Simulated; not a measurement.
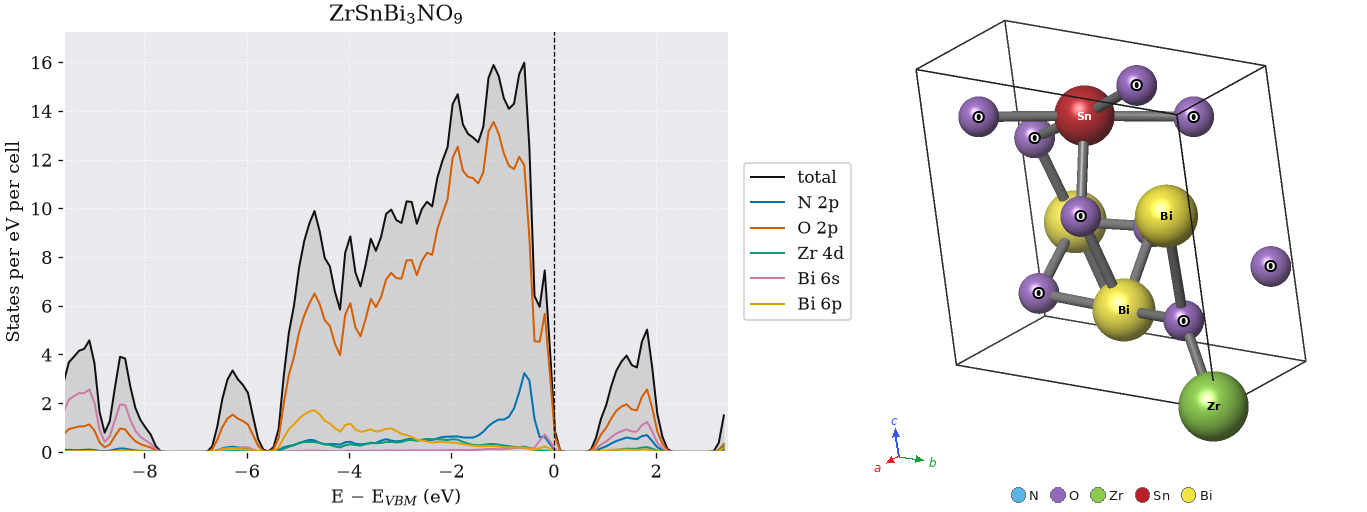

Density of states, beside the structure. Energies are counted from the top of the valence band. The partial curves are projected on Löwdin-orthogonalised atomic shells.

The input:

```
crystal:
  lattice:
    - [-5.306554, 0.054299, 0.145547]
    - [-2.78035, 5.50553, 2.771676]
    - [-2.534879, 2.840488, -5.473326]
  atoms:
    - { symbol: "N", position: [0.602117799, 0.3136966018, 0.9258053619] }
    - { symbol: O, position: [0.2452035569, 0.5495435264, 0.5793669135] }
    - { symbol: O, position: [0.8842254126, 0.6559409672, 0.0429995089] }
    - { symbol: O, position: [0.4431593097, 0.8187430968, 0.7675722684] }
    - { symbol: O, position: [0.1461105025, 0.1206278702, 0.1859169136] }
    - { symbol: O, position: [0.9340281679, 0.9546990192, 0.6677967686] }
    - { symbol: O, position: [0.5598154142, 0.1592914048, 0.3262154554] }
    - { symbol: O, position: [0.1665115227, 0.2183442917, 0.7880622363] }
    - { symbol: O, position: [0.8370764408, 0.4575738663, 0.4762256674] }
    - { symbol: O, position: [0.1933627637, 0.7221119533, 0.2010681515] }
    - { symbol: Zr, position: [0.0317182034, 0.9824290997, 0.9918927899] }
    - { symbol: Sn, position: [0.20563206, 0.4071035823, 0.1954777518] }
    - { symbol: Bi, position: [0.5831995479, 0.2369440204, 0.6149947817] }
    - { symbol: Bi, position: [0.8227868072, 0.5484081063, 0.7913320276] }
    - { symbol: Bi, position: [0.3689437069, 0.8302081661, 0.4021905842] }
basis:
  ecutwfc: 420
kpoints:
  mp_grid: { grid: [7, 6, 5] }
hamiltonian:
  xc: pbe
scf:
  occupations: { method: gaussian, width: 0.02 }
  n_extra_bands: 8
output:
  forces: true
  stress: true
  eigenvalues: true
  populations: true
  dos:
    method: { smearing: { sigma: 0.1, scheme: gaussian } }
    projected: true
    de: 0.02
  write_density: true
  write_potential: true
  elf: true
  volumetric_format: npy
```

Command:
```bash
dft run input.yaml --threads 4 --pin off --max-ram 9216MiB --backend cpu --events-out ev --progress --plain --runs-dir out
```

**Is there a gap at the Fermi level, and how wide?**

There is a gap; over the k points computed it is 0.85 eV.

**How wide is the upper valence band?**

The upper group of valence states starts about 6.7 eV under the valence-band top, with a gap beneath it; it holds about 56 electrons a cell.

**Which states form the band edges?**

By projected weight, the top eV of the valence band is O 2p (80 %) and N 2p (15 %); the bottom eV of the conduction band is O 2p (50 %), Bi 6s (25 %) and N 2p (15 %).

The structure was built from a prototype or by substitution, so it need not be a known phase. Spin-orbit coupling is left out, which matters for Bi.

Cost: the PBE single point behind this (15 atoms in its input) took 33 s (wall time) on 4 threads of Intel Xeon 6975P-C (Granite Rapids), with a peak memory of 1.4 GiB. The host was shared, and the program was a development build.
